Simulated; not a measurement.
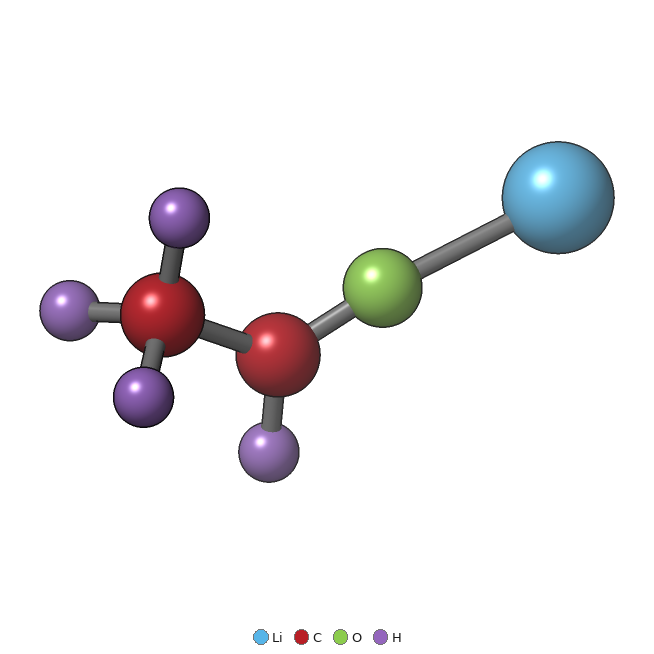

State: charge +1, singlet. Geometry: a pair of rigid molecules at a changed separation. Level of theory: RHF-CCSD(T), frozen core/def2-TZVPPD.

Predict the main results.

The species is C₂H₄LiO⁺.
- T1 diagnostic: 0.015

Time and hardware: the CCSD(T)/def2-TZVPPD run behind this (8 atoms in its input) took 36 s of wall time on 2 threads (processor not recorded). The program was a development build.
